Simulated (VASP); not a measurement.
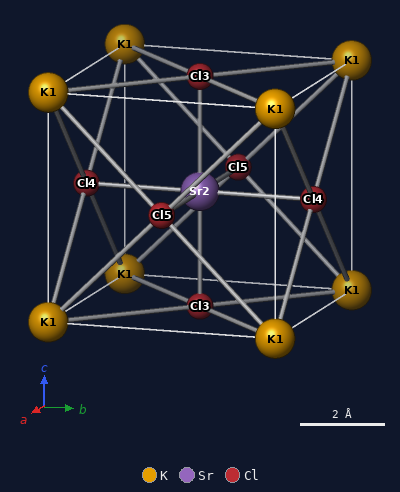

**Figure 1.** The structure (ball-and-stick view of the cell of the calculation, seen slightly off an axis; atoms are numbered from 1 in the order of the input).

KSrCl₃: single-point calculation

The run: single-point calculation of KSrCl₃ (P4/mmm, 5 atoms in the cell). Method and program: DFT, plane waves, PAW, settings varied from a PBE run (VASP 6.6.1).

The structure was built on a prototype by a generator; it need not be a known phase. The geometry comes from this level: r2SCAN (a point of a series of strains).

### INCAR
```
ENCUT = 520.000000
SIGMA = 0.020000
GGA = PE
PREC = Accurate
IBRION = -1
ISIF = 2
ISMEAR = -1
NBANDS = 28
NSW = 0
LASPH = .TRUE.
LCHARG = .FALSE.
LWAVE = .FALSE.
LREAL = .FALSE.
EDIFF = 1e-05
NELM = 93
```

### KPOINTS
```
KPOINTS created by Atomic Simulation Environment
0
Gamma
4 4 4
0 0 0
```

### POSCAR
```
K  Sr Cl
 1.0000000000000000
     5.7207431412999998    0.0000000000000000    0.0000000000000000
     0.0000000000000000    5.7207431412999998    0.0000000000000000
     0.0000000000000000    0.0000000000000000    5.6187937929000000
 K   Sr  Cl
   1   1   3
Cartesian
  0.0000000000000000  0.0000000000000000  0.0000000000000000
  2.8603715706499999  2.8603715706499999  2.8093968964499996
  2.8603715706499999  2.8603715706499999  0.0000000000000000
  2.8603715706499999  0.0000000000000000  2.8093968964499996
  0.0000000000000000  2.8603715706499999  2.8093968964499996
```

Machine: 1 CPU thread, shared host.

Command:
```bash
mpirun -np 1 vasp_std
```

### OSZICAR
```
N       E                     dE             d eps       ncg     rms          rms(c)
DAV:   1     0.289899290778E+03    0.28990E+03   -0.17833E+04  1008   0.124E+03
DAV:   2     0.627219374016E+01   -0.28363E+03   -0.27752E+03  1264   0.281E+02
DAV:   3    -0.193908966077E+02   -0.25663E+02   -0.25580E+02  1456   0.791E+01
DAV:   4    -0.200473321451E+02   -0.65644E+00   -0.65500E+00  1616   0.122E+01
DAV:   5    -0.200738208845E+02   -0.26489E-01   -0.26485E-01  1472   0.146E+00    0.173E+01
DAV:   6    -0.193056111704E+02    0.76821E+00   -0.14863E+00  1228   0.471E+00    0.112E+01
DAV:   7    -0.191938162158E+02    0.11179E+00   -0.87167E-01  1472   0.389E+00    0.229E+00
DAV:   8    -0.191755975061E+02    0.18219E-01   -0.11623E-01  1344   0.151E+00    0.432E-01
DAV:   9    -0.191741294756E+02    0.14680E-02   -0.69180E-03  1404   0.464E-01    0.187E-01
DAV:  10    -0.191732207956E+02    0.90868E-03   -0.52120E-03  1388   0.491E-01    0.969E-02
DAV:  11    -0.191733373738E+02   -0.11658E-03   -0.10871E-03  1504   0.157E-01    0.497E-02
DAV:  12    -0.191733590789E+02   -0.21705E-04   -0.44238E-05  1268   0.398E-02    0.206E-02
DAV:  13    -0.191733653900E+02   -0.63112E-05   -0.70456E-06   964   0.170E-02
   1 F= -.19173365E+02 E0= -.19173365E+02  d E =-.875153E-13
```

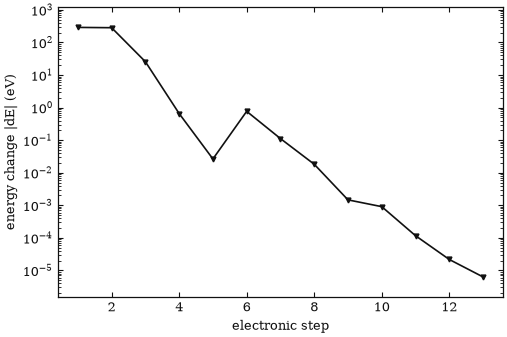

**Figure 2.** Convergence of the self-consistent field: energy change |dE| against the electronic step. It takes 13 electronic steps. The density is held fixed in the first few steps, and dE rises again when its update begins.

### Parts of OUTCAR
```
k-points           NKPTS =     18   k-points in BZ     NKDIM =     18   number of bands    NBANDS=     28

   NELECT =      40.0000    total number of electrons

   dimension x,y,z NGX =    48 NGY =   48 NGZ =   42
   dimension x,y,z NGXF=    96 NGYF=   96 NGZF=   84

  energy-cutoff  :      520.00
  volume of cell :      183.89
      direct lattice vectors                 reciprocal lattice vectors
     5.720743141  0.000000000  0.000000000     0.174802465  0.000000000  0.000000000
     0.000000000  5.720743141  0.000000000     0.000000000  0.174802465  0.000000000
     0.000000000  0.000000000  5.618793793     0.000000000  0.000000000  0.177974141

 k-points in reciprocal lattice and weights: KPOINTS created by Atomic Simulation Env
   0.00000000  0.00000000  0.00000000       0.016
   0.25000000  0.00000000  0.00000000       0.062
   0.50000000  0.00000000  0.00000000       0.031
   0.25000000  0.25000000  0.00000000       0.062
   0.50000000  0.25000000  0.00000000       0.062
   0.50000000  0.50000000  0.00000000       0.016
   0.00000000  0.00000000  0.25000000       0.031
   0.25000000  0.00000000  0.25000000       0.125
   0.50000000  0.00000000  0.25000000       0.062
   0.25000000  0.25000000  0.25000000       0.125
   0.50000000  0.25000000  0.25000000       0.125
   0.50000000  0.50000000  0.25000000       0.031
   0.00000000  0.00000000  0.50000000       0.016
   0.25000000  0.00000000  0.50000000       0.062
   0.50000000  0.00000000  0.50000000       0.031
   0.25000000  0.25000000  0.50000000       0.062
   0.50000000  0.25000000  0.50000000       0.062
   0.50000000  0.50000000  0.50000000       0.016

 E-fermi :  -1.2158

 k-point     1 :       0.0000    0.0000    0.0000
  band No.  band energies     occupation
      1     -34.0135      2.00000
      2     -30.5342      2.00000
      3     -16.1349      2.00000
      4     -16.1172      2.00000
      5     -16.1172      2.00000
      6     -14.3160      2.00000
      7     -14.1348      2.00000
      8     -14.1012      2.00000
      9     -13.9798      2.00000
     10     -13.9798      2.00000
     11     -13.9789      2.00000
     12      -2.8401      2.00000
     13      -2.8401      2.00000
     14      -2.8045      2.00000
     15      -2.1822      2.00000
     16      -2.1822      2.00000
     17      -2.1555      2.00000
     18      -2.0040      2.00000
     19      -2.0040      2.00000
     20      -1.9934      2.00000
     21       2.6463      0.00000
     22       4.3085      0.00000
     23       4.3191      0.00000
     24       4.3191      0.00000
     25       5.1976      0.00000
     26       5.2160      0.00000
     27       6.2276      0.00000
     28       6.2527      0.00000

 k-point     2 :       0.2500    0.0000    0.0000
  band No.  band energies     occupation
      1     -34.0133      2.00000
      2     -30.5341      2.00000
      3     -16.2398      2.00000
      4     -16.1344      2.00000
      5     -16.1167      2.00000
      6     -14.2932      2.00000
      7     -14.1249      2.00000
      8     -13.9797      2.00000
      9     -13.9788      2.00000
     10     -13.9680      2.00000
     11     -13.9365      2.00000
     12      -3.0241      2.00000
     13      -2.7870      2.00000
     14      -2.7507      2.00000
     15      -2.3695      2.00000
     16      -2.2684      2.00000
     17      -2.2460      2.00000
     18      -2.2248      2.00000
     19      -2.0463      2.00000
     20      -2.0330      2.00000
     21       3.1712      0.00000
     22       4.4157      0.00000
     23       4.7573      0.00000
     24       4.7682      0.00000
     25       5.2176      0.00000
     26       5.5643      0.00000
     27       6.2492      0.00000
     28       6.4199      0.00000

 k-point     3 :       0.5000    0.0000    0.0000
  band No.  band energies     occupation
      1     -34.0131      2.00000
      2     -30.5341      2.00000
      3     -16.3448      2.00000
      4     -16.1339      2.00000
      5     -16.1161      2.00000
      6     -14.2966      2.00000
      7     -14.1251      2.00000
      8     -13.9795      2.00000
      9     -13.9786      2.00000
     10     -13.9458      2.00000
     11     -13.7599      2.00000
     12      -3.2865      2.00000
     13      -2.6992      2.00000
     14      -2.6587      2.00000
     15      -2.5948      2.00000
     16      -2.4076      2.00000
     17      -2.3922      2.00000
     18      -2.2673      2.00000
     19      -2.0665      2.00000
     20      -2.0514      2.00000
     21       4.1639      0.00000
     22       4.5203      0.00000
     23       4.5294      0.00000
     24       5.3715      0.00000
     25       5.3786      0.00000
     26       6.0350      0.00000
     27       6.2428      0.00000
     28       6.6791      0.00000

 k-point     4 :       0.2500    0.2500    0.0000
  band No.  band energies     occupation
      1     -34.0131      2.00000
      2     -30.5341      2.00000
      3     -16.2404      2.00000
      4     -16.2382      2.00000
      5     -16.1339      2.00000
      6     -14.2559      2.00000
      7     -14.0084      2.00000
      8     -14.0053      2.00000
      9     -13.9786      2.00000
     10     -13.9290      2.00000
     11     -13.8947      2.00000
     12      -3.1242      2.00000
     13      -2.8677      2.00000
     14      -2.6968      2.00000
     15      -2.6754      2.00000
     16      -2.3234      2.00000
     17      -2.2834      2.00000
     18      -2.2780      2.00000
     19      -2.1235      2.00000
     20      -2.0191      2.00000
     21       3.6138      0.00000
     22       4.8512      0.00000
     23       4.8556      0.00000
     24       5.0936      0.00000
     25       5.5514      0.00000
     26       5.6583      0.00000
     27       6.3515      0.00000
     28       6.8264      0.00000

 k-point     5 :       0.5000    0.2500    0.0000
  band No.  band energies     occupation
      1     -34.0129      2.00000
      2     -30.5341      2.00000
      3     -16.3444      2.00000
      4     -16.2388      2.00000
      5     -16.1333      2.00000
      6     -14.2477      2.00000
      7     -14.0183      2.00000
      8     -13.9904      2.00000
      9     -13.9784      2.00000
     10     -13.8934      2.00000
     11     -13.7488      2.00000
     12      -3.3588      2.00000
     13      -2.8905      2.00000
     14      -2.8768      2.00000
     15      -2.5987      2.00000
     16      -2.4275      2.00000
     17      -2.3968      2.00000
     18      -2.2958      2.00000
     19      -2.1784      2.00000
     20      -1.9554      2.00000
     21       4.4415      0.00000
     22       4.9520      0.00000
     23       4.9531      0.00000
     24       5.4198      0.00000
     25       5.5738      0.00000
     26       6.2476      0.00000
     27       6.3193      0.00000
     28       6.7373      0.00000

 [... the levels of 12 k-points are left out ...]

 k-point    18 :       0.5000    0.5000    0.5000
  band No.  band energies     occupation
      1     -34.0121      2.00000
      2     -30.5340      2.00000
      3     -16.4163      2.00000
      4     -16.3418      2.00000
      5     -16.3418      2.00000
      6     -13.9826      2.00000
      7     -13.9826      2.00000
      8     -13.9826      2.00000
      9     -13.7568      2.00000
     10     -13.7568      2.00000
     11     -13.7274      2.00000
     12      -3.7957      2.00000
     13      -3.0862      2.00000
     14      -3.0503      2.00000
     15      -3.0503      2.00000
     16      -3.0153      2.00000
     17      -2.9996      2.00000
     18      -1.7908      2.00000
     19      -1.7808      2.00000
     20      -1.7808      2.00000
     21       4.2363      0.00000
     22       5.4658      0.00000
     23       5.4880      0.00000
     24       5.4880      0.00000
     25       6.4807      0.00000
     26       6.5550      0.00000
     27       6.5550      0.00000
     28       7.3222      0.00000

  Total       -0.3434373     -0.3434373      0.5731201      0.0000000     -0.0000000      0.0000000
  in kB       -2.9923336     -2.9923336      4.9935367      0.0000000     -0.0000000      0.0000000
  external PRESSURE =      -0.3303768 kB  Pullay stress =       0.0000000 kB

 POSITION                                       TOTAL-FORCE (eV/Angst)
 -----------------------------------------------------------------------------------
      0.00000      0.00000      0.00000         0.000000      0.000000      0.000000
      2.86037      2.86037      2.80940         0.000000      0.000000      0.000000
      2.86037      2.86037      0.00000         0.000000      0.000000      0.000000
      2.86037      0.00000      2.80940         0.000000      0.000000      0.000000
      0.00000      2.86037      2.80940         0.000000      0.000000      0.000000
 -----------------------------------------------------------------------------------
    total drift:                                0.000000     -0.000000     -0.000000

  FREE ENERGIE OF THE ION-ELECTRON SYSTEM (eV)
  ---------------------------------------------------
  free  energy   TOTEN  =       -19.1733653900 eV

  energy  without entropy=      -19.1733653900  energy(sigma->0) =      -19.17336539
```

### Key numbers

```json
{"quantity": "outcome", "value": "converged"}
{"quantity": "space group (tolerance 0.01 Å)", "value": "P4/mmm (123)"}
{"quantity": "electrons treated", "value": "40"}
{"quantity": "free energy", "value": "−19.1734 eV"}
{"quantity": "Fermi energy", "value": "−1.216 eV"}
{"quantity": "band gap", "value": "4.43 eV"}
{"quantity": "pressure", "value": "−0.03 GPa"}
{"quantity": "largest force (length of the vector)", "value": "under 0.001 eV/Å"}
{"quantity": "wall time", "value": "95 s"}
{"quantity": "peak memory", "value": "0.34 GiB"}
```

### Notes

Settings chosen away from the usual ones: EDIFF = 1e-05; NELM = 93.

Hardware: one MPI rank of Intel Xeon Platinum 8488C. The machine was shared with other jobs.
